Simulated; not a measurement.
```csv
atom,x (Å),y (Å),z (Å)
Si,-0.2342,0.2492,-0.5723
O,0.9302,1.0117,0.6506
H,0.3496,-0.4350,-1.7523
H,-1.5246,0.9622,-0.6833
C,-0.6469,-1.2118,0.5512
H,1.1481,1.6917,-0.1641
F,0.5843,1.8591,-1.3172
H,1.6452,0.4632,0.9853
H,0.2163,-1.8533,0.7583
H,-1.3870,-1.8358,0.0383
H,-1.0810,-0.9012,1.5055
```

A transition-state structure; geometry: PBE0-D4/def2-TZVP.

Method: RKS PBE0-D4/def2-TZVPP.

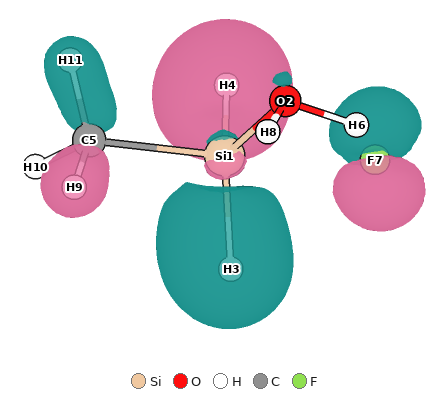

CH$_{7}$OSi···F. The HOMO−1 at ±0.15 Å⁻³ᐟ² (teal and pink are the two phases), seen from one side.

Where does this orbital lie, and at what energy?

By Hirshfeld shares it lies mainly on Si1 (about 30 %), H4 (about 20 %), F7 (about 20 %) and H3 (about 20 %). Its energy is −8.99 eV.

Run time: the PBE0-D4/def2-TZVPP run behind this (11 atoms in its input) took 2.1 s of wall time on 4 threads of Arm Neoverse V1. The host was shared, so the time is rough. The program was a development build.
